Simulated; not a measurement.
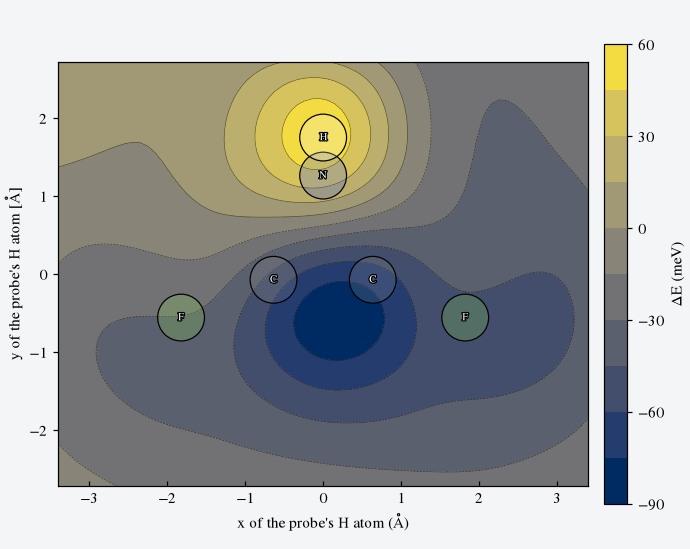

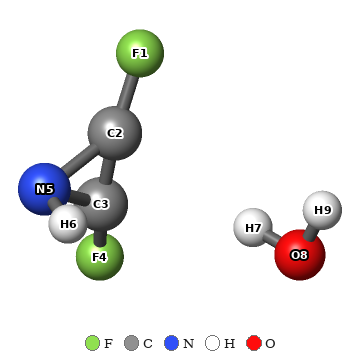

Energy landscape of C₂HF₂N (SMILES FC1=C(F)N1) with the probe H2O. 
- The probe is moved over a plane parallel to the molecule's main plane, 2.55 Å above it.
- First axis: x of the probe's H atom. Second axis: y of the probe's H atom.
- Nothing is relaxed (molecule and probe rigid, the probe upright with H nearest the plane).
- Grid: 11 × 9 points.
- Energies: meV, counted from molecule and probe far apart, each relaxed in its own basis (no counterpoise correction).
- Level of theory: RKS PBE0-D4/def2-SVPD.

Drawn: filled contours, labelled circles for the molecule's atoms, projected on the plane. Between grid points the surface is interpolated. The second picture is the structure at the lowest point.

Summarise what can be read from the map.

The lowest grid point is at x of the probe's H atom = 0.00 Å, y of the probe's H atom = −0.68 Å, −85 meV from molecule and probe far apart, each relaxed in its own basis (no counterpoise correction). The highest grid point, x of the probe's H atom = 0.00 Å, y of the probe's H atom = 2.04 Å, lies 138 meV above the lowest. Fitted over the points near the minimum, the curvatures are about 0.073 and 0.1 eV/Å² along the soft and the stiff direction.

Each point was launched as `dft run input.yaml --threads 1 --pin off --max-ram 2560MiB --backend cpu --events-out ev --progress --plain --runs-dir out`. The whole map (99 points run) took 10 min on 1 thread of Arm Neoverse V2 (shared host).
